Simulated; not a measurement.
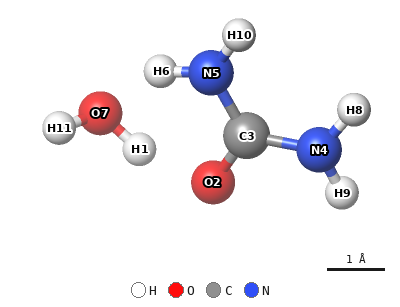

Starting structure of CH6N2O2 (started from a transition state, displaced along its imaginary mode). Style: ball-and-stick. Shown at a tilt.

Computed with an electronic-structure code, RKS PBE0-D4/def2-TZVP.

The input:
```yaml
crystal:
  periodic: [false, false, false]
  atoms:
    - {symbol: H, position_ang: [-1.105442, 0.564784, -1.099419]}
    - {symbol: O, position_ang: [-1.072110, -0.628549, -0.290666]}
    - {symbol: C, position_ang: [0.003156, -0.505228, 0.296428]}
    - {symbol: N, position_ang: [0.356806, -1.452568, 1.205048]}
    - {symbol: N, position_ang: [0.788229, 0.566447, 0.056602]}
    - {symbol: H, position_ang: [0.400658, 1.140436, -0.598037]}
    - {symbol: O, position_ang: [-0.815725, 1.351451, -1.538383]}
    - {symbol: H, position_ang: [1.296309, -1.562997, 1.533969]}
    - {symbol: H, position_ang: [-0.217157, -2.279191, 1.157265]}
    - {symbol: H, position_ang: [1.662167, 0.662124, 0.553407]}
    - {symbol: H, position_ang: [-1.296889, 2.143392, -1.276115]}
basis:
  gaussian: {orbitals: def2-TZVP}
hamiltonian: {xc: pbe0, dispersion: d4}
relax: {f_tol: 0.005, max_steps: 200}
```

Q: What does the optimiser find from here?

A: The energy falls by 17.4 kcal/mol in 10 accepted moves (13 points after the start). Largest force component: 4 eV/Å at the start, 0.0023 eV/Å at the end. The line search rejected the trial steps at points 6, 9, 12 of the run, counted from 0. The largest move after the best rigid fit is that of H11, 0.43 Å. By element the largest moves are H 0.43 Å, O 0.35 Å, N 0.24 Å, C 0.11 Å. Some distances before and after: H1–O2 1.442 → 1.815 Å, N5–H6 0.953 → 1.015 Å, H1–O7 0.946 → 0.979 Å, C3–N4 1.359 → 1.371 Å. Among the angles between lasting bonds that change: H6–N5–H10 129.3° → 118.1°, H1–O7–H11 113.8° → 105.8°, N4–C3–N5 121.4° → 115.8°.

Final geometry:

```xyz
11

H    -1.2205    0.7745   -1.3120
O    -1.0420   -0.6749   -0.2341
C     0.0389   -0.5962    0.3383
N     0.4017   -1.5018    1.3010
N     0.9453    0.3799    0.0740
H     0.6091    1.1329   -0.5170
O    -0.9422    1.6297   -1.6994
H     1.3789   -1.6629    1.4736
H    -0.1876   -2.3159    1.3373
H     1.6666    0.5873    0.7405
H    -1.6483    2.2475   -1.5020
```

After the run, drawn alike:

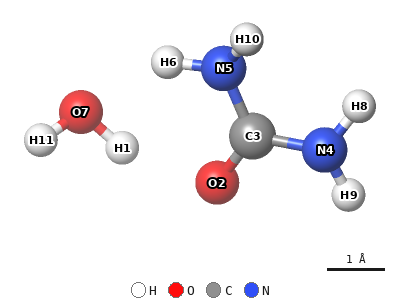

The PBE0-D4/def2-TZVP run behind this (11 atoms in its input) took 34 s of wall time on 4 threads (processor not recorded). The program was a development build.
